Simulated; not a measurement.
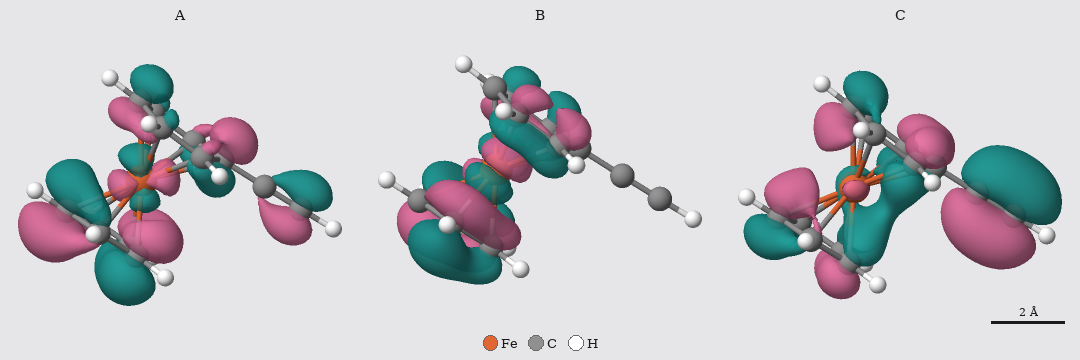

The picture shows: C13H11Fe (charge +1, triplet). Three frontier orbitals at ±0.08 Å⁻³ᐟ² (teal and pink are the two phases), in no order.

Geometry: r2SCAN-D4/def2-SVP; ⟨S²⟩ = 2.11, above the pure value of 2.00.

Level of theory: UKS PBE0-D4/def2-TZVP.

```json
{"atom": "Fe", "x (Å)": "0.1562", "y (Å)": "0.3935", "z (Å)": "0.2463"}
{"atom": "C", "x (Å)": "0.6589", "y (Å)": "1.5037", "z (Å)": "2.1381"}
{"atom": "C", "x (Å)": "1.3535", "y (Å)": "0.2686", "z (Å)": "2.0307"}
{"atom": "C", "x (Å)": "0.3861", "y (Å)": "-0.8049", "z (Å)": "2.0022"}
{"atom": "C", "x (Å)": "-0.8980", "y (Å)": "-0.2201", "z (Å)": "1.9905"}
{"atom": "C", "x (Å)": "-0.7257", "y (Å)": "1.2183", "z (Å)": "2.0216"}
{"atom": "H", "x (Å)": "1.1120", "y (Å)": "2.4951", "z (Å)": "2.1788"}
{"atom": "H", "x (Å)": "2.4375", "y (Å)": "0.1407", "z (Å)": "2.0396"}
{"atom": "H", "x (Å)": "0.6196", "y (Å)": "-1.8703", "z (Å)": "1.9794"}
{"atom": "H", "x (Å)": "-1.8548", "y (Å)": "-0.7437", "z (Å)": "1.9666"}
{"atom": "H", "x (Å)": "-1.5351", "y (Å)": "1.9505", "z (Å)": "2.0266"}
{"atom": "C", "x (Å)": "-0.4049", "y (Å)": "-1.0163", "z (Å)": "-1.5245"}
{"atom": "C", "x (Å)": "-0.9288", "y (Å)": "-2.3286", "z (Å)": "-1.5898"}
{"atom": "C", "x (Å)": "-1.3787", "y (Å)": "-3.4584", "z (Å)": "-1.6558"}
{"atom": "C", "x (Å)": "-1.2591", "y (Å)": "0.1152", "z (Å)": "-1.3731"}
{"atom": "C", "x (Å)": "-0.7279", "y (Å)": "1.4410", "z (Å)": "-1.4158"}
{"atom": "C", "x (Å)": "0.6593", "y (Å)": "1.6473", "z (Å)": "-1.5532"}
{"atom": "C", "x (Å)": "1.5221", "y (Å)": "0.5418", "z (Å)": "-1.4142"}
{"atom": "C", "x (Å)": "0.9934", "y (Å)": "-0.7850", "z (Å)": "-1.3727"}
{"atom": "H", "x (Å)": "-1.7764", "y (Å)": "-4.4573", "z (Å)": "-1.7258"}
{"atom": "H", "x (Å)": "-2.3404", "y (Å)": "-0.0307", "z (Å)": "-1.3138"}
{"atom": "H", "x (Å)": "-1.4153", "y (Å)": "2.2902", "z (Å)": "-1.3844"}
{"atom": "H", "x (Å)": "1.0646", "y (Å)": "2.6616", "z (Å)": "-1.6037"}
{"atom": "H", "x (Å)": "2.6054", "y (Å)": "0.6835", "z (Å)": "-1.3808"}
{"atom": "H", "x (Å)": "1.6765", "y (Å)": "-1.6358", "z (Å)": "-1.3128"}
```

> Order the three orbitals by energy and name them. All are α orbitals.

C is the HOMO−1 (α) (−11.61 eV). It lies mainly on C14 (about 30 %), C13 (about 20 %) and C2 (about 5 %). A is the HOMO (α) (−9.47 eV). It lies mainly on Fe1 (about 25 %), C2 (about 15 %), C4 (about 10 %), C5 (about 10 %) and C12 (about 5 %). B is the LUMO (α) (−6.26 eV). Its weight (Hirshfeld) is mainly on Fe1 (about 50 %), C3 (about 10 %) and C6 (about 10 %).

> What is the gap between the highest occupied and lowest empty α orbitals?

3.21 eV between the orbital energies.

Run time: the PBE0-D4/def2-TZVP single point behind this (25 atoms in its input) took 13 s (wall time) on one NVIDIA H100 GPU, with 2 threads of AMD EPYC 7R13. Launch command: `dft run in.yaml --threads 2 --pin off --events-out ev --progress --plain --max-ram 32768MiB --backend cuda --devices 0, --max-vram 18GiB`. The host and GPU were shared with other jobs. The program was a development build.
